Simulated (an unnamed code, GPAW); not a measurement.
**NO/Al(111): work function by functional and basis**

How far do functional and basis move the work function of NO/Al(111)?

Calculated with GPAW 26.7.0 and the unnamed code; unnamed-code plane waves; slab in vacuum with a dipole correction, relaxation; PAW set soft_1, in the first sound run; inputs show where later runs differ.

### Step 1. The structure

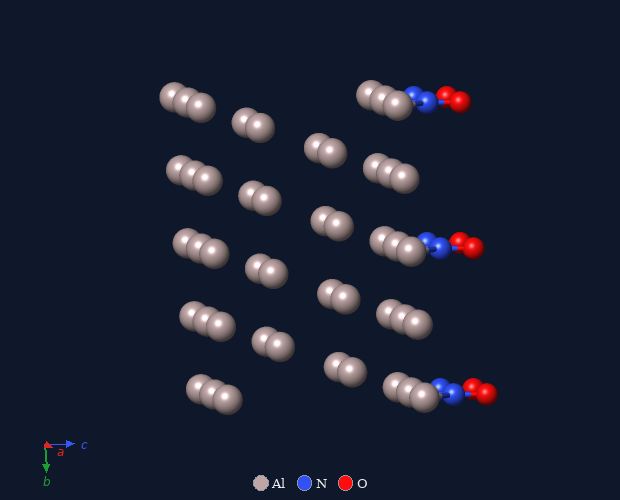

The starting structure, seen from the side, with the c axis across the page (aluminium light grey, nitrogen blue, oxygen red). 1×2×1 cells are drawn. Some periodic images of atoms are drawn too.

The cell holds 20 atoms: 16 Al, 2 N and 2 O. Its edges and angles: a = 5.728 Å, b = 5.728 Å, c = 23.474 Å, α = 90.0°, β = 90.0°, γ = 60.0°. Vacuum lies along c.

### Step 2. Relaxing the atoms

The atoms are relaxed first, since the surface dipole, and with it the work function, follows the positions of the outer layers. The lowest 8 atoms are held at bulk positions and keep their forces.

input.yaml reads:

```yaml
crystal:
  lattice:
    - [5.7275649276, 0.0, 0.0]
    - [2.8637824638, 4.9602167291, 0.0]
    - [0.0, 0.0, 23.4739021314]
  atoms:
    - { symbol: Al, position: [0.0, 0.0, 0.2982035096] }
    - { symbol: Al, position: [0.1666666666, 0.1666666666, 0.3978149239] }
    - { symbol: Al, position: [0.3333333334, 0.3333333334, 0.4974263382] }
    - { symbol: Al, position: [0.0, 0.0, 0.5970377525] }
    - { symbol: Al, position: [0.0, 0.5, 0.2982035096] }
    - { symbol: Al, position: [0.1666666667, 0.6666666666, 0.3978149239] }
    - { symbol: Al, position: [0.3333333334, 0.8333333334, 0.4974263382] }
    - { symbol: Al, position: [0.0, 0.5, 0.5970377525] }
    - { symbol: Al, position: [0.5, 0.0, 0.2982035096] }
    - { symbol: Al, position: [0.6666666666, 0.1666666666, 0.3978149239] }
    - { symbol: Al, position: [0.8333333334, 0.3333333334, 0.4974263382] }
    - { symbol: Al, position: [0.5, 0.0, 0.5970377525] }
    - { symbol: Al, position: [0.5, 0.5, 0.2982035096] }
    - { symbol: Al, position: [0.6666666666, 0.6666666666, 0.3978149239] }
    - { symbol: Al, position: [0.8333333333, 0.8333333334, 0.4974263382] }
    - { symbol: Al, position: [0.5, 0.5, 0.5970377525] }
    - { symbol: "N", position: [0.25, 0.0, 0.6515278988] }
    - { symbol: "N", position: [0.75, 0.0, 0.6515278988] }
    - { symbol: O, position: [0.25, 0.0, 0.7017964904] }
    - { symbol: O, position: [0.75, 0.0, 0.7017964904] }
kpoints:
  mp_grid: { grid: [7, 7, 1] }
hamiltonian:
  xc: pbe
  pseudopotentials: { kind: paw, paw: { folder: soft_1 } }
scf:
  occupations: { method: fermi_dirac, width: 0.1 }
efield:
  axis: 3
  dipole_correction: true
  ramp_width: 0.05
relax:
  f_tol: 0.02
  max_steps: 60
  constraints: [{ sites: [0, 1, 4, 5, 8, 9, 12, 13] }]
output:
  write_potential: true
  write_density: true
  volumetric_format: npy
```

On the command line:

```sh
$ dft run input.yaml --threads 4 --pin off --max-ram 8192MiB --backend cpu --events-out ev --progress --plain --runs-dir out
```

Numbers of over 12 decimals in the logs are rounded to 6 here.

Log:

```text
Engine: dft, aarch64-unknown-linux-gnu
Pseudopotentials: kind: paw
Pseudopotential: Al, paw, valence charge 3, recommended cutoff 420 eV (normal), soft_1/Al.paw
Pseudopotential: N, paw, valence charge 5, recommended cutoff 420 eV (normal), soft_1/N.paw
Pseudopotential: O, paw, valence charge 6, recommended cutoff 420 eV (normal), soft_1/O.paw
Functional definition: PBE
  parameter kappa = 0.804
  parameter beta = 0.066725
  exchange = pbe_x(kappa = kappa, mu = beta*pi^2/3)
  correlation = pbe_c(beta = beta)
Crystal: 20 atoms, lattice volume = 666.893 Å³
Basis set: ecut = 420 eV, 13183 PW (Γ), exchange–correlation on 80×80×320 points (8 copies of the dense FFT grid, shifted against one another)
Bands: 55, of which v1, the nominal top of the filled ones, is band 35 counted from 1 (34 counted from 0)
Symmetry: 4 space group operations
Space group: Pm (ITA 6), of the structure as read, at distance tolerance 8.7e-5 Å
k-points: 16 of 49 (time reversal used)
Non-local potential: Al, projectors of the file, l = 0: 2, l = 1: 2, l = 2: 1
Non-local potential: N, projectors of the file, l = 0: 2, l = 1: 2, l = 2: 1
Non-local potential: O, projectors of the file, l = 0: 2, l = 1: 2, l = 2: 1
PAW form: soft (Blöchl's): semilocal exchange-correlation on the pseudo side does not see the compensation charge
PAW one-centre angular grid: Al, 110 points (default); XC on 64 Gauss nodes
PAW one-centre angular grid: N, 110 points (default); XC on 64 Gauss nodes
PAW one-centre angular grid: O, 110 points (default); XC on 64 Gauss nodes
Initial density: superposition of atomic densities (neutral atoms: chi_scale 0, normalization atom)
Initial wavefunctions: pseudopotential atomic-orbital guess
Functional: x = pbe(κ = 0.804, μ = 0.219515), c = pbe(β = 0.066725)
SCF iter   1: F=—  HF=-10499.731803 eV  |F-HF|=—  |Δ(HF+E_count)|=         —  Δρ=5.20e-2  dr2=4.78e1  ethr=3.10e-3  p=-0.000 e·Å  D=-3.28e-7 V/Å  ΔV_dip=0.00 eV  dr2_dipole=2.53e1  V_vac-E_F(+/−)=6.91/6.91 eV  ⟨swp⟩=8.0  Hψ=5029  notcnv=0  defer=25
efield: sawtooth ramp at fractional position 0.9750 (placed from the atoms, in the widest stretch of the axis that holds none; the zero of the levels goes with the place), width 0.0500; the density the first Hamiltonian is built on has a dipole p = -0.000 e·Å; the dipole correction subtracts the counter field D = -3.28e-7 V/Å, which shifts the + side's vacuum level by +0.00 eV against the − side's; the planar-averaged density in the ramp window peaks in size at 1.1e-6 e/Å³
preconditioner: auto → LDOS  [metal: Δε(μ)=0.012 eV  Ē_g=7.875 eV  σ=0.100 eV  W_gap=0.03  n_scr=80 (ndim 8)  ℏωp=11.7 eV  f_vac=0.445  D(μ)=8.97/eV (n_scr^D=52)  β→1.0]
SCF iter   2: F=—  HF=-10496.442212 eV  |F-HF|=—  |Δ(HF+E_count)|=    3.29e0  Δρ=3.70e-2  dr2=1.91e1  ethr=3.10e-3  p=-0.343 e·Å  D=-9.31e-2 V/Å  ΔV_dip=2.19 eV  dr2_dipole=9.28e0  V_vac-E_F(+/−)=5.76/3.57 eV  ⟨swp⟩=6.2  Hψ=2947  notcnv=0  defer=54
SCF iter   3: F=—  HF=-10495.429709 eV  |F-HF|=—  |Δ(HF+E_count)|=    1.01e0  Δρ=3.97e-3  dr2=4.40e-1  ethr=3.10e-3  p=-0.218 e·Å  D=-5.92e-2 V/Å  ΔV_dip=1.39 eV  dr2_dipole=3.77e-2  V_vac-E_F(+/−)=5.91/4.52 eV  ⟨swp⟩=4.7  Hψ=2080  notcnv=0  defer=36
SCF iter   4: F=—  HF=-10495.413429 eV  |F-HF|=—  |Δ(HF+E_count)|=   1.63e-2  Δρ=1.37e-3  dr2=2.04e-2  ethr=6.28e-4  p=-0.247 e·Å  D=-6.69e-2 V/Å  ΔV_dip=1.57 eV  dr2_dipole=3.96e-3  V_vac-E_F(+/−)=5.78/4.21 eV  ⟨swp⟩=3.3  Hψ=1165  notcnv=0  defer=38
SCF iter   5: F=—  HF=-10495.415064 eV  |F-HF|=—  |Δ(HF+E_count)|=   1.63e-3  Δρ=4.02e-4  dr2=1.75e-3  ethr=2.91e-5  p=-0.250 e·Å  D=-6.78e-2 V/Å  ΔV_dip=1.59 eV  dr2_dipole=5.52e-4  V_vac-E_F(+/−)=5.72/4.13 eV  ⟨swp⟩=2.0  Hψ=1419  notcnv=0  defer=38
SCF iter   6: F=—  HF=-10495.415330 eV  |F-HF|=—  |Δ(HF+E_count)|=   2.66e-4  Δρ=1.33e-4  dr2=1.81e-4  ethr=2.50e-6  p=-0.254 e·Å  D=-6.91e-2 V/Å  ΔV_dip=1.62 eV  dr2_dipole=1.37e-5  V_vac-E_F(+/−)=5.73/4.10 eV  ⟨swp⟩=2.0  Hψ=1486  notcnv=0  defer=38
SCF iter   7: F=—  HF=-10495.415356 eV  |F-HF|=—  |Δ(HF+E_count)|=   2.64e-5  Δρ=5.39e-5  dr2=4.07e-5  ethr=2.59e-7  p=-0.255 e·Å  D=-6.92e-2 V/Å  ΔV_dip=1.62 eV  dr2_dipole=7.45e-6  V_vac-E_F(+/−)=5.72/4.10 eV  ⟨swp⟩=2.2  Hψ=1383  notcnv=0  defer=38
SCF iter   8: F=-10495.415364 eV  HF=-10495.415364 eV  |F-HF|=5.31e-7  |Δ(HF+E_count)|=   8.40e-6  Δρ=1.89e-5  dr2=3.45e-6  ethr=1.43e-8  p=-0.255 e·Å  D=-6.92e-2 V/Å  ΔV_dip=1.63 eV  dr2_dipole=1.29e-8  V_vac-E_F(+/−)=5.72/4.09 eV  ⟨swp⟩=13.1  Hψ=7615  notcnv=0
SCF 1 converged in 8 iterations: F = -10495.415364 eV  dr2 = 3.45e-6
  greatest PAW one-centre occupation: 0.883 electrons in one spin orbital (limit 2), on the O atom at site 19 (counted from 0), in its partial waves of l = 0
relax step   1: F+E_penalty+E_count = -10495.41536388 eV  Δ(F+E_penalty+E_count) = +0.000e0 eV  max|allowed force component| = 4.078e0 eV/Å  Δτ_max = 0.0000 Å  (8 SCF iters, dr2 threshold 1.00e-5 eV, accepted)
Initial density: handed on by an earlier stage of this run
Initial wavefunctions: those handed on with the density
iter 1 solved again at ethr=8.79e-4 eV; its pass at ethr=3.10e-3 eV (dr2=6.15e-1 eV) is discarded
SCF iter   1: F=—  HF=-10495.957390 eV  |F-HF|=—  |Δ(HF+E_count)|=         —  Δρ=1.61e-2  dr2=6.19e-1  ethr=8.79e-4  p=-0.255 e·Å  D=-6.92e-2 V/Å  ΔV_dip=1.63 eV  dr2_dipole=1.34e-2  V_vac-E_F(+/−)=5.74/4.12 eV  ⟨swp⟩=1.2  Hψ=4490  notcnv=0  defer=35
efield: sawtooth ramp at fractional position 0.9750 (handed on by an earlier solve), width 0.0500; the density the first Hamiltonian is built on has a dipole p = -0.255 e·Å; the dipole correction subtracts the counter field D = -6.92e-2 V/Å, which shifts the + side's vacuum level by +1.63 eV against the − side's; the planar-averaged density in the ramp window peaks in size at 2.5e-6 e/Å³
preconditioner: auto → LDOS  [metal: Δε(μ)=0.028 eV  Ē_g=7.382 eV  σ=0.100 eV  W_gap=0.07  n_scr=80 (ndim 8)  ℏωp=11.7 eV  f_vac=0.460  D(μ)=9.72/eV (n_scr^D=54)  β→1.0]
SCF iter   2: F=—  HF=-10495.832153 eV  |F-HF|=—  |Δ(HF+E_count)|=   1.25e-1  Δρ=3.89e-3  dr2=1.22e-1  ethr=8.79e-4  p=-0.322 e·Å  D=-8.73e-2 V/Å  ΔV_dip=2.05 eV  dr2_dipole=6.08e-3  V_vac-E_F(+/−)=6.11/4.06 eV  ⟨swp⟩=2.5  Hψ=1682  notcnv=0  defer=35
SCF iter   3: F=—  HF=-10495.817568 eV  |F-HF|=—  |Δ(HF+E_count)|=   1.46e-2  Δρ=1.70e-3  dr2=2.29e-2  ethr=1.75e-4  p=-0.313 e·Å  D=-8.50e-2 V/Å  ΔV_dip=2.00 eV  dr2_dipole=2.45e-4  V_vac-E_F(+/−)=6.05/4.06 eV  ⟨swp⟩=2.0  Hψ=1479  notcnv=0  defer=37
[...]
relax step  21: F+E_penalty+E_count = -10496.17213701 eV  Δ(F+E_penalty+E_count) = -2.037e-4 eV  max|allowed force component| = 2.157e-2 eV/Å  Δτ_max = 0.0381 Å  (7 SCF iters, accepted)
SCF iter   1: F=—  HF=-10496.172667 eV  |F-HF|=—  |Δ(HF+E_count)|=         —  Δρ=6.44e-4  dr2=1.39e-3  ethr=1.46e-5  p=-0.365 e·Å  D=-9.89e-2 V/Å  ΔV_dip=2.32 eV  dr2_dipole=3.62e-5  V_vac-E_F(+/−)=6.37/4.05 eV  ⟨swp⟩=2.1  Hψ=2004  notcnv=0  defer=37
efield: sawtooth ramp at fractional position 0.9750 (handed on by an earlier solve), width 0.0500; the density the first Hamiltonian is built on has a dipole p = -0.365 e·Å; the dipole correction subtracts the counter field D = -9.89e-2 V/Å, which shifts the + side's vacuum level by +2.32 eV against the − side's; the planar-averaged density in the ramp window peaks in size at 2.4e-6 e/Å³
preconditioner: auto → LDOS  [metal: Δε(μ)=0.021 eV  Ē_g=7.331 eV  σ=0.100 eV  W_gap=0.05  n_scr=80 (ndim 8)  ℏωp=11.7 eV  f_vac=0.462  D(μ)=9.71/eV (n_scr^D=54)  β→1.0]
SCF iter   2: F=—  HF=-10496.172411 eV  |F-HF|=—  |Δ(HF+E_count)|=   2.55e-4  Δρ=1.33e-4  dr2=2.16e-4  ethr=1.99e-6  p=-0.366 e·Å  D=-9.92e-2 V/Å  ΔV_dip=2.33 eV  dr2_dipole=2.66e-6  V_vac-E_F(+/−)=6.38/4.05 eV  ⟨swp⟩=2.0  Hψ=1593  notcnv=0  defer=37
SCF iter   3: F=—  HF=-10496.172423 eV  |F-HF|=—  |Δ(HF+E_count)|=   1.15e-5  Δρ=7.39e-5  dr2=4.77e-5  ethr=3.08e-7  p=-0.365 e·Å  D=-9.90e-2 V/Å  ΔV_dip=2.32 eV  dr2_dipole=3.67e-8  V_vac-E_F(+/−)=6.37/4.05 eV  ⟨swp⟩=2.0  Hψ=1291  notcnv=0  defer=37
SCF iter   4: F=—  HF=-10496.172477 eV  |F-HF|=—  |Δ(HF+E_count)|=   5.37e-5  Δρ=3.75e-5  dr2=1.19e-5  ethr=6.81e-8  p=-0.365 e·Å  D=-9.90e-2 V/Å  ΔV_dip=2.32 eV  dr2_dipole=1.31e-6  V_vac-E_F(+/−)=6.37/4.05 eV  ⟨swp⟩=2.2  Hψ=1368  notcnv=0  defer=37
SCF iter   5: F=—  HF=-10496.172478 eV  |F-HF|=—  |Δ(HF+E_count)|=   1.78e-6  Δρ=9.46e-6  dr2=9.84e-7  ethr=1.69e-8  p=-0.365 e·Å  D=-9.90e-2 V/Å  ΔV_dip=2.32 eV  dr2_dipole=1.73e-7  V_vac-E_F(+/−)=6.37/4.05 eV  ⟨swp⟩=2.1  Hψ=1393  notcnv=0  defer=37
SCF iter   6: F=-10496.172480 eV  HF=-10496.172479 eV  |F-HF|=1.62e-7  |Δ(HF+E_count)|=   9.70e-7  Δρ=1.69e-6  dr2=3.99e-8  ethr=1.43e-10  p=-0.365 e·Å  D=-9.90e-2 V/Å  ΔV_dip=2.32 eV  dr2_dipole=5.14e-9  V_vac-E_F(+/−)=6.37/4.05 eV  ⟨swp⟩=9.2  Hψ=6920  notcnv=0
SCF 22 converged in 6 iterations: F = -10496.172480 eV  dr2 = 3.99e-8
relax step  22: F+E_penalty+E_count = -10496.17247951 eV  Δ(F+E_penalty+E_count) = -3.425e-4 eV  max|allowed force component| = 1.660e-2 eV/Å  Δτ_max = 0.0123 Å  (6 SCF iters, accepted)
NSCF: frozen V_eff on 16 k-points
the band table was solved once a step of the walk had ended and its energy, with any forces and stress, was formed, with the checks that follow a solve (5911 applications of the Hamiltonian). They found nothing against the state; the energy, forces and stress were not computed again (output.eigenvalues in the input reference)
WARN: The output density's exchange-correlation potential varies sharply where the density is thin. Do not read a vacuum level from v_tot or v_xc, or from such a field of the output density. On a cell that repeats whose density bears no net charge and no dipole along the vacuum's axis use v_es (v_loc + v_h of the components); under efield.dipole_correction with no amplitude use v_es + v_field, which holds any externa [...]
SCF converged after 6 iterations
Free energy (F): -10496.172480 eV
Harris-Foulkes:  -10496.172479 eV  (|F-HF|=1.62e-7)
Internal energy: -10495.854657 eV  (E = F + TS)
E sigma→0 (E₀):  -10496.013568 eV
Entropy (-TS):   -0.317823 eV (-15.891 meV/atom)
Fermi energy:    0.601945 eV
Dipole field:    D = -0.098920 V/Å  (p = -0.364567 e·Å, saw-weighted, corrected)
Work function:   Φ+ = 6.3711 eV   Φ− = 4.0491 eV
Levels:          The Fermi level and band energies are counted from a zero that moves with the ramp; work functions are not
--- Per-component energies (eV) ---
  E_band       = -378.988153
  E_kinetic    = 938.280193
  E_local      = -17567.351581  (includes V_loc(G=0)·N_el)
  E_nonlocal   = 336.428624
  E_hartree    = 8437.651959
  E_xc         = -854.340785
  E_vxc        = -785.412416  (∫ρ·V_xc dr)
  E_paw        = -8088.959236  (= ΣΔE_a)
  E_vpaw       = -179.548114  (= ΣTr[D̂ρ^β])
  E_aug_tail   = 0.003155  (compensation charges beyond the density's cutoff)
  E_efield     = 0.018031  (sawtooth field / dipole correction)
  E_vefield    = 3.310068  (∫n·V_field dr)
  E_ewald      = 6302.414984
  E_smearing   = -0.317823  (= −TS)
  E_closure    = -0.000000  (closes the sum)
  Σ components = -10496.172480   (vs F -10496.172480, Δ=0.00e0)
--- Forces (eV/Å), atoms counted from 1 ---
  atom   1  Al     0.00000000     0.08829910    -0.03686934
  atom   2  Al     0.00000000    -0.10762626    -0.11138707
  atom   3  Al    -0.00000000    -0.00336983     0.00052616
  atom   4  Al    -0.00000000    -0.00155075    -0.00156737
  atom   5  Al     0.00000000    -0.07244867    -0.02716548
  atom   6  Al     0.00000000     0.08800432     0.17404178
  atom   7  Al     0.00000000     0.00702235     0.00275133
  atom   8  Al     0.00000000     0.00176973     0.00081774
  atom   9  Al     0.00000000     0.08829910    -0.03686934
  atom  10  Al     0.00000000    -0.10762626    -0.11138707
  atom  11  Al    -0.00000000    -0.00336983     0.00052616
  atom  12  Al    -0.00000000    -0.00155075    -0.00156737
  atom  13  Al     0.00000000    -0.07244867    -0.02716548
  atom  14  Al     0.00000000     0.08800432     0.17404178
  atom  15  Al     0.00000000     0.00702235     0.00275133
  atom  16  Al     0.00000000     0.00176973     0.00081774
  atom  17  N      0.00000000    -0.00514292     0.01551412
  atom  18  N      0.00000000    -0.00514292     0.01551412
  atom  19  O     -0.00000000     0.00502431    -0.01660125
  atom  20  O     -0.00000000     0.00502431    -0.01660125
  max |Σ_I F_I| component: 1.21e-4 eV/Å
--- Band table (eV; the first three rows and the last of 16) ---
  k-point 0: bands = [... 31 lower, -0.9897, -0.9146, -0.2646, -0.0647, 0.0633, 0.3349, 0.5432, 1.3225, ... 16 higher]
  k-point 1: bands = [... 31 lower, -0.7582, -0.7510, -0.2822, 0.0891, 0.3701, 0.7461, 0.7600, 0.9869, ... 16 higher]
  k-point 2: bands = [... 31 lower, -0.3860, -0.2083, 0.1453, 0.4815, 0.5949, 1.0461, 1.1809, 1.2060, ... 16 higher]
  k-point 15: bands = [... 31 lower, -0.0152, 0.0571, 0.3623, 0.5738, 1.1382, 1.2829, 1.6809, 1.8633, ... 16 higher]
--- Relaxed structure (22 steps of the walk, 20 accepted, 0 SCFs on fresh bases) ---
  F+E_penalty+E_count = -10496.17247951 eV   max|allowed force component| = 1.660e-2 eV/Å
  atoms:
    - { symbol: Al, position: [0.0, 0.0, 0.2982035096] }
    - { symbol: Al, position: [0.1666666667, 0.1666666666, 0.3978149239] }
    - { symbol: Al, position: [0.333664, 0.332673, 0.493514] }
    - { symbol: Al, position: [0.00607328, -0.012147, 0.603638] }
    - { symbol: Al, position: [0.0, 0.5, 0.2982035096] }
    - { symbol: Al, position: [0.166667, 0.6666666666, 0.3978149239] }
    - { symbol: Al, position: [0.329785, 0.840431, 0.501376] }
    - { symbol: Al, position: [0.017097, 0.465806, 0.592420] }
    - { symbol: Al, position: [0.5, 0.0, 0.2982035096] }
    - { symbol: Al, position: [0.666667, 0.1666666666, 0.3978149239] }
    - { symbol: Al, position: [0.833664, 0.332673, 0.493514] }
    - { symbol: Al, position: [0.506073, -0.012147, 0.603638] }
    - { symbol: Al, position: [0.5, 0.5, 0.2982035096] }
    - { symbol: Al, position: [0.666667, 0.6666666666, 0.3978149239] }
    - { symbol: Al, position: [0.829785, 0.840431, 0.501376] }
    - { symbol: Al, position: [0.517097, 0.465806, 0.592420] }
    - { symbol: N, position: [0.358626, -0.217253, 0.648949] }
    - { symbol: N, position: [0.858626, -0.217253, 0.648949] }
    - { symbol: O, position: [0.379321, -0.258643, 0.701882] }
    - { symbol: O, position: [0.879321, -0.258643, 0.701882] }
```

It took 5.1 min on 4 threads of Arm Neoverse V1, shared host; peak memory 1.4 GiB; 20 min of CPU time.

(Continued in part 2 of 3.)

[Logs are printed without paths, hosts, clocks, repeated set-up lines and the standing remarks that a program may print on its own settings, such as how far it seeks lower states.]

[Hosts, paths, dates, database ids (printed as entryN), source tags and the programs' standing remarks are cut or masked in the printed files.]
